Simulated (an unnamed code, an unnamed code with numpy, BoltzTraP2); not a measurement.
# LiCuBr2 (invented, alpha-NaFeO2 type): Seebeck coefficient, 600 K against p-type doping, fitted and tested on a withheld row

System: LiCuBr2 (invented, alpha-NaFeO2 type), 1 Li, 1 Cu and 2 Br in the cell, space group R-3m. Cell as run: a = 6.477, b = 6.477, c = 6.477 Å, angles 34.1, 34.1, 34.1°, 4 atoms. From the study “Band extrema and thermoelectric coefficients of LiCuBr2 (invented, alpha-NaFeO2 type)”.

Method: DFT PBEsol, scalar-relativistic, plane waves, PAW (unnamed code). Settings shared by all rows: cutoff 420 eV. Semilocal functionals usually give gaps that are too small, and light masses that are too light along with them. Spin–orbit coupling is left out, which can shift and split bands of the heavier elements. The structure was built on a prototype and is not known to exist; its stability against other structures was not tested.

Boltzmann transport in rigid bands with a constant relaxation time, without phonon drag. Mean of the diagonal.

The table, with one value held back:

```tsv
p-type doping (cm⁻³)	Seebeck coefficient, 600 K (μV/K)
1.000e17	1050.7
1.000e18	852.3
3.000e18	757.7
1.000e19	?
3.000e19	559.4
1.000e20	455.9
3.000e20	362.1
1.000e21	260.8
```

**Question.** Fit the rows given and predict the Seebeck coefficient, 600 K at p-type doping = 1.000e19 cm⁻³.

**Law.** For a non-degenerate semiconductor the Seebeck coefficient moves by (k/e) ln 10 = 198 μV/K for each decade of carriers, a straight line in log10 n. Only rows with |S| over 200 μV/K (a picked bound, near the onset of degeneracy) and past any maximum of |S| are used. In symbols, S = c0 + c1 log10 n, with Seebeck coefficient, 600 K in μV/K.

**Fit.** Least squares on 7 rows: the means are 19.2044 for log10 n and 614.129 for the value; the sums about the means are Sxx = 12.39 and Sxy = -2449.64. So c1 = Sxy/Sxx = -197.71 and c0 = 614.129 − c1 × 19.2044 = 4411.04.

```tsv
p-type doping (cm⁻³)	log10 n	computed	fit	computed − fit
1.000e17	17	1050.7	1049.97	0.73
1.000e18	18	852.3	852.26	0.04
3.000e18	18.477	757.7	757.95	-0.25
3.000e19	19.477	559.4	560.24	-0.84
1.000e20	20	455.9	456.84	-0.94
3.000e20	20.477	362.1	362.53	-0.43
1.000e21	21	260.8	259.13	1.67
```

The slope is -198 μV/K a decade, 100 % of the non-degenerate 198.

**Prediction.** At p-type doping = 1.000e19 cm⁻³, log10 n = 19, so the law predicts 654.55 μV/K. The computed value is 654.0 μV/K, 0.55 below the prediction (0.1 % of it). The row lies between fitted rows, so this is an interpolation. The miss is smaller than the rms residual of the fit, 0.86.

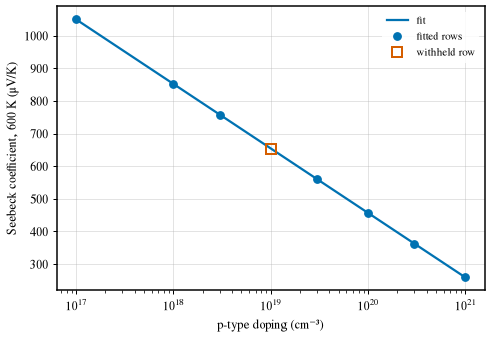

The rows, the fitted law and the withheld row.

Measured cost of this study's runs, whether or not they are used above (unnamed code, PBEsol, LiCuBr2, 4 atoms, cutoff 420 eV), all on 2 threads of Arm Neoverse N1, shared host:

| run | k-mesh | dense mesh | runs | wall time |
| --- | --- | --- | --- | --- |
| SCF | 6×6×6 | – | 1 | 3.3 s |
| cell relaxation | 9×9×9 | – | 2 | 23 to 40 s each |
| SCF, dense-mesh levels and bands, from a saved state | 9×9×9 | 18×18×18 | 1 | 40 s |
| SCF and states at listed k-points, from a saved state | 9×9×9 | – | 2 | 7.4 to 19 s each |

[Launcher and loader lines and one remark on files are left out of these logs.]

[Logs are printed without paths, hosts, clocks, repeated set-up lines and the standing remarks that a program may print on its own settings, such as how far it seeks lower states.]

[Hosts, paths, dates, database ids (printed as entryN), source tags and the programs' standing remarks are cut or masked in the printed files.]
